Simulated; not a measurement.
**Single-point calculation of Y**

System: Y (2 atoms in the cell).
Method: DFT PBEsol, scalar-relativistic, plane waves, PAW, no spin polarisation.

Figures and captions count atoms from 1; the log counts them from 0 in places.

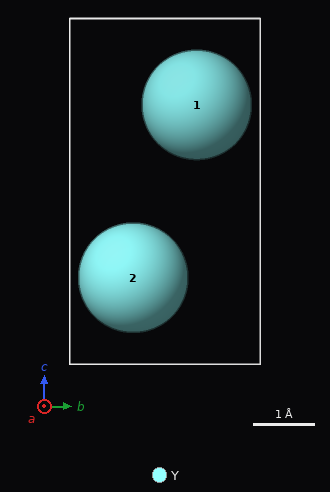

*The input geometry (spheres-only view of the cell of the calculation, along the a axis; atoms are numbered from 1 in the order of the input). An atom can appear more than once, as a periodic image.*

### The input
```yaml
crystal:
  lattice:
    - [3.650000672, 0.0, 0.0]
    - [-1.825000336, 3.1609933058, 0.0]
    - [0.0, 0.0, 5.7341510557]
  atoms:
    - { symbol: "Y", position: [0.3333333333, 0.6666666667, 0.75] }
    - { symbol: "Y", position: [0.6666666667, 0.3333333333, 0.25] }
basis:
  ecutwfc: 420
  ecutrho_ratio: 4
kpoints:
  mp_grid: { grid: [10, 10, 6] }
hamiltonian:
  xc: pbesol
scf:
  occupations: { method: gaussian, width: 0.05 }
output:
  forces: true
  stress: true
  eigenvalues: true
```

Hardware: 4 threads of Arm Neoverse V1, 24 GiB of memory available, shared host.

Launched with:
```bash
dft run input.yaml --threads 4 --pin off --max-ram 9216MiB --backend cpu --events-out ev --progress --plain --runs-dir out
```

### The program's output
```
Engine: dft, aarch64-unknown-linux-gnu
Pseudopotentials: kind: paw
Pseudopotential: Y, paw, valence charge 11, recommended cutoff 420 eV (normal), Y.paw
Functional definition: PBEsol
  exchange = pbesol_x
  correlation = pbesol_c
Crystal: 2 atoms, lattice volume = 66.159 Å³
Basis set: ecut = 420 eV, 1291 PW (Γ), exchange–correlation on 50×50×80 points (8 copies of the dense FFT grid, shifted against one another)
Bands: 15, of which v1, the nominal top of the filled ones, is band 11 counted from 1 (10 counted from 0)
Symmetry: 24 space group operations
Space group: P63/mmc (ITA 194), of the structure as read, at distance tolerance 4.0e-5 Å
k-points: 56 of 600
Non-local potential: Y, projectors of the file, l = 0: 3, l = 1: 2, l = 2: 2, l = 3: 1
PAW form: soft (Blöchl's): semilocal exchange-correlation on the pseudo side does not see the compensation charge
PAW frozen core: Y, regenerated for the run's functional, and the local potential with it (the file was generated under x = pbe(κ = 0.804, μ = 0.2195149727645171), c = pbe(β = 0.06672455060314922))
PAW one-centre angular grid: Y, 590 points (default); XC on 64 Gauss nodes
Initial density: superposition of atomic densities (neutral atoms: chi_scale 0, normalization atom), corrected by the library's trained network
Initial wavefunctions: pseudopotential atomic-orbital guess
Functional: x = pbesol(κ = 0.804, μ = 0.12345679012345678), c = pbesol(β = 0.046)
SCF iter   1: F=—  HF=-7590.125035 eV  |F-HF|=—  |Δ(HF+E_count)|=         —  Δρ=2.26e-3  dr2=2.32e-3  ethr=1.77e-3  ⟨swp⟩=4.5  Hψ=3699  notcnv=0
preconditioner: auto → Kerker (q_TF=auto, 2.271 Å⁻¹)  [metal: Δε(μ)=0.024 eV  Ē_g=2.529 eV  σ=0.050 eV  W_gap=0.27  n_scr=22 (ndim 8)  ℏωp=11.2 eV  f_vac=0.000  D(μ)=2.34/eV (n_scr^D=22)]
SCF iter   2: F=—  HF=-7590.124682 eV  |F-HF|=—  |Δ(HF+E_count)|=   3.53e-4  Δρ=1.23e-3  dr2=6.93e-4  ethr=1.05e-5  ⟨swp⟩=2.1  Hψ=1794  notcnv=0
SCF iter   3: F=—  HF=-7590.124660 eV  |F-HF|=—  |Δ(HF+E_count)|=   2.25e-5  Δρ=2.21e-4  dr2=4.89e-5  ethr=3.15e-6  ⟨swp⟩=1.7  Hψ=939  notcnv=0
SCF iter   4: F=—  HF=-7590.124640 eV  |F-HF|=—  |Δ(HF+E_count)|=   1.96e-5  Δρ=7.24e-5  dr2=3.61e-6  ethr=2.22e-7  ⟨swp⟩=2.6  Hψ=1250  notcnv=0
iter 5 did not close the SCF: its close was put off for the readings that it lacked (scf_convergence_deferred on its scf_iter line)
SCF iter   5: F=-7590.124639 eV  HF=-7590.124639 eV  |F-HF|=4.06e-8  |Δ(HF+E_count)|=   9.77e-7  Δρ=1.32e-5  dr2=9.17e-8  ethr=1.64e-8  ⟨swp⟩=2.0  Hψ=1398  notcnv=0
SCF iter   6: F=-7590.124639 eV  HF=-7590.124639 eV  |F-HF|=1.91e-9  |Δ(HF+E_count)|=   1.71e-8  Δρ=2.86e-6  dr2=4.06e-9  ethr=4.17e-10  ⟨swp⟩=2.8  Hψ=3303  notcnv=0
SCF 1 converged in 6 iterations: F = -7590.124639 eV  dr2 = 4.06e-9
  greatest PAW one-centre occupation: 0.993 electrons in one spin orbital (limit 2), on the Y atom at site 1 (counted from 0), in its partial waves of l = 0
SCF converged after 6 iterations
Free energy (F): -7590.124639 eV
Harris-Foulkes:  -7590.124639 eV  (|F-HF|=1.91e-9)
Internal energy: -7590.121693 eV  (E = F + TS)
E sigma→0 (E₀):  -7590.123166 eV
Entropy (-TS):   -0.002946 eV (-1.473 meV/atom)
Fermi energy:    9.141261 eV
--- Per-component energies (eV) ---
  E_band       = -247.176914
  E_kinetic    = 607.975163
  E_local      = -1236.447163  (includes V_loc(G=0)·N_el)
  E_nonlocal   = 103.459307
  E_hartree    = 390.877626
  E_xc         = -342.144497
  E_vxc        = -394.622371  (∫ρ·V_xc dr)
  E_paw        = -5546.860839  (= ΣΔE_a)
  E_vpaw       = -109.295349  (= ΣTr[D̂ρ^β])
  E_aug_tail   = 0.000005  (compensation charges beyond the density's cutoff)
  E_ewald      = -1567.278840
  E_core_change = 0.297546  (= ΣΔE_core)
  E_smearing   = -0.002946  (= −TS)
  E_closure    = 0.000000  (closes the sum)
  Σ components = -7590.124639   (vs F -7590.124639, Δ=0.00e0)
--- Forces (eV/Å), atoms counted from 1 ---
  atom   1  Y      0.00000000     0.00000000     0.00000000
  atom   2  Y      0.00000000     0.00000000     0.00000000
  max |Σ_I F_I| component: 1.85e-17 eV/Å
--- Stress (GPa, compression-positive) ---
       -1.845205       0.000000       0.000000
       -0.000000      -1.845205       0.000000
        0.000000       0.000000      -2.982054
  P = ⅓ Tr σ = -2.2242 GPa (-22.242 kbar)
--- Band table (eV; the first three rows and the last of 56) ---
  k-point 0: bands = ["-33.4439", "-33.3719", "-13.7455", "-13.2788", "-13.2788", "-13.1909", "-13.1909", "-13.1563", "4.4855", "7.2863", "10.0048", "10.8741", "10.8741", "11.1614", "11.4701"]
  k-point 1: bands = ["-33.4391", "-33.3768", "-13.7081", "-13.2730", "-13.2730", "-13.1981", "-13.1968", "-13.1968", "4.6647", "7.1470", "9.8656", "10.7837", "10.7837", "10.9887", "11.3231"]
  k-point 2: bands = ["-33.4260", "-33.3900", "-13.6045", "-13.3103", "-13.2570", "-13.2570", "-13.2130", "-13.2130", "5.1710", "6.6561", "9.7963", "10.5559", "10.7110", "10.7110", "11.0311"]
  k-point 55: bands = ["-33.3695", "-33.3695", "-13.6322", "-13.6322", "-13.4746", "-13.4746", "-13.2595", "-13.2595", "8.4218", "8.4218", "9.0857", "9.0857", "9.5498", "9.5498", "11.8054"]
```

### Summary

- outcome: converged
- space group (tolerance 0.01 Å): P6₃/mmc (194)
- electrons treated: 22
- free energy: −7590.1246 eV
- Fermi energy: 9.141 eV
- gap on the k-point mesh: none (metallic)
- pressure: −2.22 GPa
- largest force (length of the vector): under 0.001 eV/Å
- wall time: 0.84 s (CPU time 2.7 s)
- peak memory: 0.35 GiB
